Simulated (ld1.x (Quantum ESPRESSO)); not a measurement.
# Yb: generating and testing a TM potential

Task: generate the file, and judge it by its errors in other configurations, its logarithmic derivatives, its ghosts and its cutoff.

Method: ld1.x (Quantum ESPRESSO) 7.5, PBE, scalar-relativistic.

### Step 1. Starting point

The settings as typed:

| Quantity | Value |
| --- | --- |
| element | ytterbium (Yb, Z = 70) |
| type | norm-conserving Troullier–Martins (Kleinman–Bylander form) |
| frozen core | [Xe] |
| valence charge | 16 |
| reference configuration | 4f14 5d0 6s2 6p0 |
| partial waves | 6s (bound): rc 2.50 bohr; 6p (bound, empty): rc 3.30 bohr; 5d (bound, empty): rc 2.40 bohr; 4f (bound): rc 1.25 bohr |
| local potential | all-electron potential smoothed inside 2.15 bohr (lloc = -1) |
| core correction | not asked for |

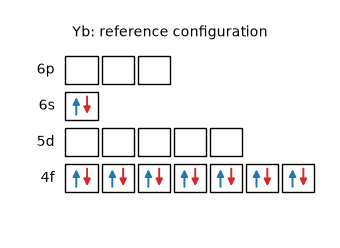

The outer shells as boxes. The arrows follow Hund's rule for the drawing; the calculation itself is spin-unpolarised.

### Step 2. Generating the potential

The input, Yb.in:

```
 &input
   title='Yb', zed=70., rel=1, dft='PBE', iswitch=3,
   config='[Xe] 4f14 5d0 6s2 6p0',
   nld=4, rlderiv=3.60, eminld=-2.0, emaxld=5.0, deld=0.02
 /
 &inputp
   pseudotype=2, tm=.true., lloc=-1, rcloc=2.15,
   nlcc=.false.,
   file_pseudopw='Yb.UPF', file_wfcaegen='ae.wfc', file_wfcncgen='nc.wfc', file_beta='beta', file_chi='chi'
 /
4
6S  1  0   2.00   0.00  2.50  2.50  0.0
6P  2  1   0.00   0.00  3.30  3.30  0.0
5D  3  2   0.00   0.00  2.40  2.40  0.0
4F  4  3  14.00   0.00  1.25  1.25  0.0
 &test
   configts(1)='4f14 5d0 6s2 6p0'
 /
```

On the command line:

```console
$ ld1.x < Yb.in > Yb.out
```

Output in Yb.out (without the banner and most projector matrices):

```text
     Program LD1 v.7.5
     --------------------------- All-electron run ----------------------------

     Yb
     scalar relativistic calculation

     atomic number is 70.00
     dft =PBE   lsd =0 sic =0 latt =0  beta=0.20 tr2=1.0E-14
     Exchange-correlation= PBE
                           (   1   4   3   4   0   0   0)
     mesh =1269 r(mesh) =  99.63413 a.u. xmin = -7.00 dx = 0.01250
     1 Ry =  13.60569312 eV, c = 137.03599908

     n l     nl                  e(Ry)          e(Ha)          e(eV)
     1 0     1S 1( 2.00)     -4501.4844     -2250.7422    -61245.8154
     2 0     2S 1( 2.00)      -762.6556      -381.3278    -10376.4579
     2 1     2P 1( 6.00)      -672.0889      -336.0445     -9144.2359
     3 0     3S 1( 2.00)      -171.9014       -85.9507     -2338.8370
     3 1     3P 1( 6.00)      -144.6057       -72.3028     -1967.4603
     4 0     4S 1( 2.00)       -33.8182       -16.9091      -460.1197
     4 1     4P 1( 6.00)       -24.8609       -12.4305      -338.2503
     3 2     3D 1(10.00)      -111.3992       -55.6996     -1515.6638
     5 0     5S 1( 2.00)        -4.0368        -2.0184       -54.9231
     5 1     5P 1( 6.00)        -2.0154        -1.0077       -27.4211
     4 2     4D 1(10.00)       -13.0777        -6.5388      -177.9311
     4 3     4F 1(14.00)        -0.2214        -0.1107        -3.0118
     5 2     5D 1( 0.00)        -0.0489        -0.0245        -0.6658
     6 0     6S 1( 2.00)        -0.2880        -0.1440        -3.9184
     6 1     6P 1( 0.00)        -0.0813        -0.0406        -1.1057

     final scf error:  2.3E-15 reached in  38 iterations

     Etot =  -28119.618122 Ry,  -14059.809061 Ha, -382586.894903 eV

     Ekin =   30648.268580 Ry,   15324.134290 Ha,  416990.937056 eV
     Encl =  -69224.606105 Ry,  -34612.303052 Ha, -941848.747218 eV
     Eh   =   11042.278697 Ry,    5521.139348 Ha,  150237.855324 eV
     Exc  =    -585.559294 Ry,    -292.779647 Ha,   -7966.940066 eV

     normalization and overlap integrals

     s(1S/1S) =  1.000000  <r> =   0.0197  <r2> =    0.0005  r(max) =   0.0123
     s(2S/2S) =  1.000000  <r> =   0.0833  <r2> =    0.0082  r(max) =   0.0708
     s(2P/2P) =  1.000000  <r> =   0.0741  <r2> =    0.0067  r(max) =   0.0572
     s(3S/3S) =  1.000000  <r> =   0.2167  <r2> =    0.0537  r(max) =   0.1997
     s(3P/3P) =  1.000000  <r> =   0.2162  <r2> =    0.0542  r(max) =   0.1972
     s(4S/4S) =  1.000000  <r> =   0.4879  <r2> =    0.2688  r(max) =   0.4557
     s(4P/4P) =  1.000000  <r> =   0.5182  <r2> =    0.3057  r(max) =   0.4790
     s(3D/3D) =  1.000000  <r> =   0.1961  <r2> =    0.0451  r(max) =   0.1595
     s(5S/5S) =  1.000000  <r> =   1.2082  <r2> =    1.6466  r(max) =   1.0661
     s(5P/5P) =  1.000000  <r> =   1.4508  <r2> =    2.4071  r(max) =   1.2386
     s(4D/4D) =  1.000000  <r> =   0.5600  <r2> =    0.3644  r(max) =   0.4912
     s(4F/4F) =  1.000001  <r> =   0.7913  <r2> =    0.8865  r(max) =   0.4851
     s(5D/5D) =  1.000000  <r> =   3.9147  <r2> =   20.6167  r(max) =   2.1202
     s(6S/6S) =  1.000000  <r> =   3.9257  <r2> =   17.6385  r(max) =   3.2838
     s(6P/6P) =  1.000000  <r> =   5.8547  <r2> =   39.8916  r(max) =   4.6600

     ------------------------ End of All-electron run ------------------------

     --------------------- Generating NC pseudopotential ---------------------

      Generating local potential from pseudized AE potential:
      Matching radius rcloc =   2.1500

      Local pseudo, rcloc= 2.174 Estimated cut-off energy=     5.29 Ry

      Wfc   6S  rcut= 2.526  Using Troullier-Martins method

      Wfc   6P  rcut= 3.325  Using Troullier-Martins method

      Wfc   5D  rcut= 2.402  Using Troullier-Martins method

      Wfc   4F  rcut= 1.254  Using Troullier-Martins method

     ------------------- End of pseudopotential generation -------------------

     [... the all-electron block is printed once more ...]


     Computing logarithmic derivative in   3.60663
     Computing logarithmic derivative in   3.60663
     Computing the partial wave expansion
     R is outside the sphere for l=    0 j= 0.00
     R is outside the sphere for l=    1 j= 0.00
     R is outside the sphere for l=    2 j= 0.00
     R is outside the sphere for l=    3 j= 0.00

     ---------------------- Testing the pseudopotential ----------------------

     Yb
     scalar relativistic calculation

     atomic number is 70.00   valence charge is 16.00
     dft =PBE   lsd =0 sic =0 latt =0  beta=0.20 tr2=1.0E-14
     mesh =1269 r(mesh) =  99.63413 xmin = -7.00 dx = 0.01250

     n l     nl             e AE (Ry)        e PS (Ry)    De AE-PS (Ry)
     4 3     4F   1(14.00)       -0.22136       -0.22136       -0.00000
     3 2     5D   1( 0.00)       -0.04894       -0.04894       -0.00000
     1 0     6S   1( 2.00)       -0.28800       -0.28800       -0.00000
     2 1     6P   1( 0.00)       -0.08127       -0.08127       -0.00000

     eps = 1.1E-15  iter = 17

     Etot =  -28119.618122 Ry,  -14059.809061 Ha, -382586.894903 eV
     Etotps =  -231.677586 Ry,    -115.838793 Ha,   -3152.134135 eV

     Ekin =     492.762735 Ry,     246.381367 Ha,    6704.378550 eV
     Encl =    -535.052190 Ry,    -267.526095 Ha,   -7279.755897 eV
     Ehrt =     237.060057 Ry,     118.530029 Ha,    3225.366393 eV
     Ecxc =     -30.496092 Ry,     -15.248046 Ha,    -414.920475 eV
     Epseu=    -395.952096 Ry,    -197.976048 Ha,   -5387.202705 eV

     ---------------------- End of pseudopotential test ----------------------
```

Wall time 2.7 s (1 thread of Neoverse-V1, shared host). (Generation and the later configuration tests together.)

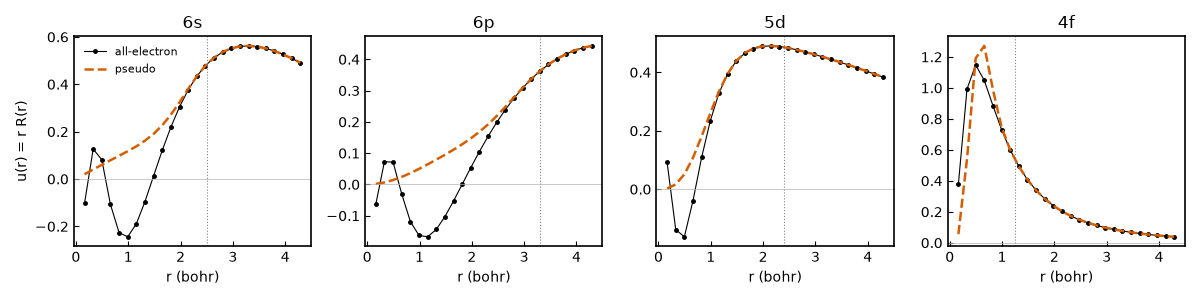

All-electron and pseudo partial waves (6s, 6p, 5d, 4f), with the matching radii dotted. The curves join 26 sampled radii, too few to resolve the innermost nodes.

### Step 3. Transferability test

The input, Yb.test.in:

```
 &input
   title='Yb', zed=70., rel=1, dft='PBE', iswitch=2,
   config='[Xe] 4f14 5d0 6s2 6p0'
 /
 &test
   file_pseudo='Yb.UPF', nconf=8,
   configts(1)='4f14 5d0 6s2 6p0',
   configts(2)='4f14 5d0 6s1 6p0',
   configts(3)='4f14 5d0 6s0 6p0',
   configts(4)='4f13 5d0 6s0 6p0',
   configts(5)='4f12 5d0 6s0 6p0',
   configts(6)='4f13 5d1 6s1 6p0',
   configts(7)='4f13 5d0 6s2 6p0',
   configts(8)='4f14 5d1 6s0 6p0'
 /
```

On the command line:

```console
$ ld1.x < Yb.test.in > Yb.test.out
```

Yb.test.out, the pseudopotential blocks, each with the warnings that came before it:

```text
     BEWARE! Errors in PS-KS equations
     ---------------------- Testing the pseudopotential ----------------------

     Yb
     scalar relativistic calculation

     atomic number is 70.00   valence charge is 16.00
     dft =PBE   lsd =0 sic =0 latt =0  beta=0.20 tr2=1.0E-14
     mesh =1269 r(mesh) =  99.63413 xmin = -7.00 dx = 0.01250

     n l     nl             e AE (Ry)        e PS (Ry)    De AE-PS (Ry)
     4 3     4F   1(14.00)       -0.22136       -0.22136       -0.00000
     3 2     5D   1( 0.00)       -0.04894       -0.04894       -0.00000
     1 0     6S   1( 2.00)       -0.28800       -0.28800       -0.00000
     2 1     6P   1( 0.00)       -0.08127       -0.08127       -0.00000

     eps = 3.3E-15  iter = 16

     Etot =  -28119.618122 Ry,  -14059.809061 Ha, -382586.894904 eV
     Etotps =  -231.677587 Ry,    -115.838793 Ha,   -3152.134149 eV

     Ekin =     492.762733 Ry,     246.381366 Ha,    6704.378525 eV
     Encl =    -535.052190 Ry,    -267.526095 Ha,   -7279.755896 eV
     Ehrt =     237.060057 Ry,     118.530029 Ha,    3225.366392 eV
     Ecxc =     -30.496092 Ry,     -15.248046 Ha,    -414.920475 eV
     Epseu=    -395.952095 Ry,    -197.976047 Ha,   -5387.202695 eV

     ---------------------- End of pseudopotential test ----------------------

     Warning: n=2, l=1 expected 0 nodes, found 1
     ---------------------- Testing the pseudopotential ----------------------

     Yb
     [...]
     n l     nl             e AE (Ry)        e PS (Ry)    De AE-PS (Ry)
     4 3     4F   1(14.00)       -0.71593       -0.71527       -0.00066
     3 2     5D   1( 0.00)       -0.47471       -0.47210       -0.00261
     1 0     6S   1( 1.00)       -0.68165       -0.67634       -0.00531  !
     2 1     6P   1( 0.00)       -0.40642       -0.49113        0.08470  !

     eps = 4.9E-15  iter = 24

     Etot =  -28119.138079 Ry,  -14059.569039 Ha, -382580.363581 eV
     Etotps =  -231.198769 Ry,    -115.599385 Ha,   -3145.619502 eV
     dEtot_ae =       0.480043 Ry
     dEtot_ps =       0.478818 Ry,   Delta E=       0.001226 Ry

     [...]
     ---------------------- End of pseudopotential test ----------------------

     ---------------------- Testing the pseudopotential ----------------------

     Yb
     [...]
     n l     nl             e AE (Ry)        e PS (Ry)    De AE-PS (Ry)
     4 3     4F   1(14.00)       -1.29606       -1.28669       -0.00937  !
     3 2     5D   1( 0.00)       -0.98342       -0.96205       -0.02137  !
     1 0     6S   1( 0.00)       -1.12126       -1.08374       -0.03752  !
     2 1     6P   1( 0.00)       -0.76823       -0.76823        0.00000

     eps = 9.5E-16  iter = 10

     Etot =  -28118.238053 Ry,  -14059.119027 Ha, -382568.118113 eV
     Etotps =  -230.317843 Ry,    -115.158922 Ha,   -3133.633899 eV
     dEtot_ae =       1.380069 Ry
     dEtot_ps =       1.359743 Ry,   Delta E=       0.020325 Ry

     [...]
     ---------------------- End of pseudopotential test ----------------------

     Warning: n=1, l=0 expected 0 nodes, found 1
     Warning: n=4, l=3 expected 0 nodes, found 1
     ---------------------- Testing the pseudopotential ----------------------

     Yb
     [...]
     n l     nl             e AE (Ry)        e PS (Ry)    De AE-PS (Ry)
     4 3     4F   1(13.00)       -2.64555       -2.83749        0.19194  !
     3 2     5D   1( 0.00)       -1.84198       -1.86219        0.02022  !
     1 0     6S   1( 0.00)       -1.78208       -1.78208        0.00000
     2 1     6P   1( 0.00)       -1.32428       -1.32428        0.00000

     eps = 2.1E-15  iter =  9

     Etot =  -28116.284060 Ry,  -14058.142030 Ha, -382541.532677 eV
     Etotps =  -228.285036 Ry,    -114.142518 Ha,   -3105.976146 eV
     dEtot_ae =       3.334062 Ry
     dEtot_ps =       3.392551 Ry,   Delta E=      -0.058488 Ry

     [...]
     ---------------------- End of pseudopotential test ----------------------

     ---------------------- Testing the pseudopotential ----------------------

     Yb
     [...]
     n l     nl             e AE (Ry)        e PS (Ry)    De AE-PS (Ry)
     4 3     4F   1(12.00)       -4.20091       -4.67637        0.47546  !
     3 2     5D   1( 0.00)       -2.82914       -2.92723        0.09809  !
     1 0     6S   1( 0.00)       -2.52617       -2.52617        0.00000
     2 1     6P   1( 0.00)       -1.97182       -1.97182        0.00000

     eps = 9.1E-15  iter = 10

     Etot =  -28112.872967 Ry,  -14056.436484 Ha, -382495.122397 eV
     Etotps =  -224.547635 Ry,    -112.273818 Ha,   -3055.126219 eV
     dEtot_ae =       6.745155 Ry
     dEtot_ps =       7.129951 Ry,   Delta E=      -0.384796 Ry

     [...]
     ---------------------- End of pseudopotential test ----------------------

     ---------------------- Testing the pseudopotential ----------------------

     Yb
     [...]
     n l     nl             e AE (Ry)        e PS (Ry)    De AE-PS (Ry)
     4 3     4F   1(13.00)       -1.19601       -1.33366        0.13765  !
     3 2     5D   1( 1.00)       -0.58465       -0.60946        0.02480  !
     1 0     6S   1( 1.00)       -0.74020       -0.73653       -0.00367
     2 1     6P   1( 0.00)       -0.43926       -0.43926        0.00000

     eps = 5.7E-15  iter = 40

     Etot =  -28118.714521 Ry,  -14059.357261 Ha, -382574.600788 eV
     Etotps =  -230.724188 Ry,    -115.362094 Ha,   -3139.162504 eV
     dEtot_ae =       0.903601 Ry
     dEtot_ps =       0.953398 Ry,   Delta E=      -0.049797 Ry

     [...]
     ---------------------- End of pseudopotential test ----------------------

     BEWARE! Errors in PS-KS equations
     Warning: n=3, l=2 expected 0 nodes, found 1
     ---------------------- Testing the pseudopotential ----------------------

     Yb
     [...]
     n l     nl             e AE (Ry)        e PS (Ry)    De AE-PS (Ry)
     4 3     4F   1(13.00)       -1.35653       -2.83749        1.48096  !
     3 2     5D   1( 0.00)       -0.68391       -0.68391        0.00000
     1 0     6S   1( 2.00)       -0.80325       -0.80170       -0.00154
     2 1     6P   1( 0.00)       -0.48045       -0.48045        0.00000

     eps = 9.7E-15  iter = 53

     Etot =  -28118.852446 Ry,  -14059.426223 Ha, -382576.477352 eV
     Etotps =  -229.888447 Ry,    -114.944223 Ha,   -3127.791662 eV
     dEtot_ae =       0.765676 Ry
     dEtot_ps =       1.789140 Ry,   Delta E=      -1.023464 Ry

     [...]
     ---------------------- End of pseudopotential test ----------------------

     ---------------------- Testing the pseudopotential ----------------------

     Yb
     [...]
     n l     nl             e AE (Ry)        e PS (Ry)    De AE-PS (Ry)
     4 3     4F   1(14.00)       -0.61339       -0.59547       -0.01792  !
     3 2     5D   1( 1.00)       -0.41262       -0.40514       -0.00748  !
     1 0     6S   1( 0.00)       -0.63741       -0.62281       -0.01460  !
     2 1     6P   1( 0.00)       -0.37818       -0.38267        0.00449

     eps = 6.4E-15  iter = 11

     Etot =  -28118.921872 Ry,  -14059.460936 Ha, -382577.421942 eV
     Etotps =  -230.987502 Ry,    -115.493751 Ha,   -3142.745064 eV
     dEtot_ae =       0.696250 Ry
     dEtot_ps =       0.690085 Ry,   Delta E=       0.006165 Ry

     [...]
     ---------------------- End of pseudopotential test ----------------------
```

1 test gave no usable energy difference (4f13 5d0 6s2 6p0).

Excitation and ionisation energies from 4f14 5d0 6s2 6p0, with the error of the potential. A star marks tests that logged a warning.

```tsv
valence configuration	charge	ΔE all-electron (eV)	error AE − PS (meV)
4f14 5d0 6s1 6p0 *	+1	6.531	+17
4f14 5d0 6s0 6p0	+2	18.777	+277
4f13 5d0 6s0 6p0 *	+3	45.362	-796
4f12 5d0 6s0 6p0	+4	91.773	-5235
4f13 5d1 6s1 6p0	+1	12.294	-678
4f14 5d1 6s0 6p0	+1	9.473	+84
```

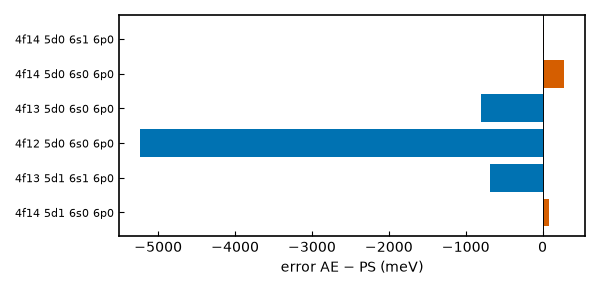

Error of the potential in each test configuration.

### Step 4. Does it scatter like the atom?

Taken from the files of the generation run. The phase is arctan(r·u′/u) with u = r·R, unwrapped, with energies in Ry. A pole is an energy at which the radial function vanishes at the test radius. The pseudo phase is shifted by a multiple of π to meet the all-electron one at the reference energy. Levels narrower than the energy grid can be missing from the poles. The last column is the largest difference on the grid between −1 and +1 Ry.

| channel | radius (bohr) | reference (Ry) | poles AE | poles PS | window around the reference with phases within 0.05 rad (Ry) | largest difference near zero (rad) |
| --- | --- | --- | --- | --- | --- | --- |
| s | 3.61 | -0.29 | 0.74 | -1.91, 0.72, 4.05 | -1.9 to 1.8 | 0.004 |
| p | 3.61 | -0.08 | -2.00, 1.67 | 0.01, 1.82 | -1.9 to 0.0 | 3.088 |
| d | 3.61 | -0.05 | 0.34, 3.44 | 0.34, 3.43 | the whole range | 0.000 |
| f | 3.61 | -0.22 | -0.21, 2.41 | -0.21, 2.53 | below 0.9 | 0.034 |

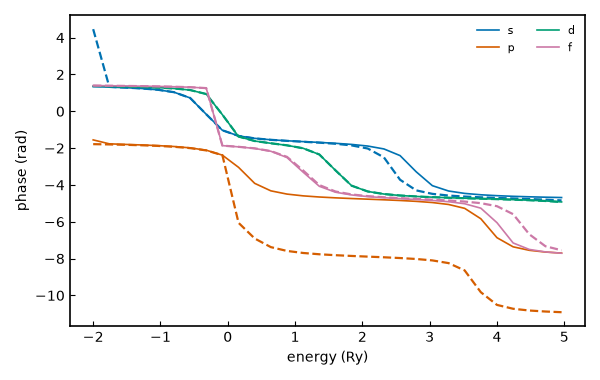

Phases by channel: all-electron solid, pseudo dashed.

### Step 5. Cutoff and ghost test in a Bessel basis

This step uses the generator's waves and projectors in a separate script. Basis: spherical Bessel functions vanishing at 20 bohr, q² up to the cutoff; potential fixed at the reference.

All-electron valence levels (Ry): 6s -0.2880, 6p -0.0813, 5d -0.0489, 4f -0.2214. The lowest levels of each channel (Ry) by cutoff; the last column sums, over occupied levels, occupation times the distance from the level at 400 Ry. A positive value at high cutoff is not a bound level.

```csv
cutoff (Ry),s #1,s #2,p #1,d #1,f #1,Σ f·Δε (mRy)
8,-1.3245,-0.2836,-0.0810,-0.0124,0.0978,4475.5
15,-1.8709,-0.2873,-0.0812,-0.0423,0.0978,4468.1
25,-1.9044,-0.2879,-0.0812,-0.0488,0.0978,4467.0
40,-1.9068,-0.2880,-0.0812,-0.0489,0.0978,4466.6
55,-1.9069,-0.2880,-0.0812,-0.0489,0.0978,4466.6
90,-1.9070,-0.2880,-0.0812,-0.0489,0.0978,4466.6
120,-1.9070,-0.2880,-0.0812,-0.0489,0.0978,4466.4
180,-1.9070,-0.2880,-0.0812,-0.0489,-0.0998,1700.4
260,-1.9070,-0.2880,-0.0812,-0.0489,-0.2204,11.5
300,-1.9070,-0.2880,-0.0812,-0.0489,-0.2208,6.6
400,-1.9070,-0.2880,-0.0812,-0.0489,-0.2212,0.0
```

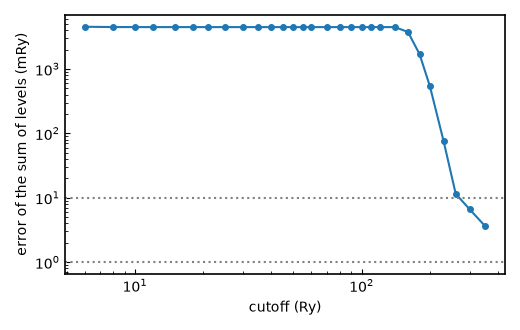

Occupation-weighted error of the valence levels against the cutoff; the dotted lines mark 10 and 1 mRy.

The sum stays within 10 mRy from 300 Ry and within 1 mRy only somewhere over 300 Ry. The sum leaves out empty levels, which can need more. Ghost test: ghost state, bound below the all-electron valence or empty levels of the same l: s at -25.9 eV.

### Step 6. Results

```
                                                quantity                                              value
               cutoffs for 10 and 1 mRy, occupied levels                             300 Ry and over 300 Ry
                                            bound ghosts                                     s at -25.95 eV
                            largest test error (AE − PS)  -5235 meV, for 4f12 5d0 6s0 6p0 (1 test unsolved)
largest phase difference near zero energy, channels read                                          3.088 rad
```

What this shows: A bound ghost (s) makes it unfit for use: electrons can fall into a state that the atom doesn't have. By total energies transferability is poor: the largest error is 5235 meV on 91.8 eV, for 4f12 5d0 6s0 6p0. That test lies far up in energy; among those under 40 eV, nearer to bonding, the largest error is 678 meV. Of the tests 1 gave no usable energy difference, which is a warning in itself. The potential is very hard: the looser tolerance needs 300 Ry. The tighter tolerance needs over 300 Ry, and converged work needs a cutoff nearer that. The slowest occupied level is 4f: taken alone it needs 260 Ry to come within 1 mRy, against 12 Ry for 6s. Of the channels read, p scatters worst near zero energy, by up to 3.09 rad. A step near π is an extra or missing state, not a misfit of shape. The pseudo curves have poles with no partner nearby in the atom's: s at -1.91 Ry, p at 0.01 Ry. At positive energy that is a spurious or a displaced resonance.
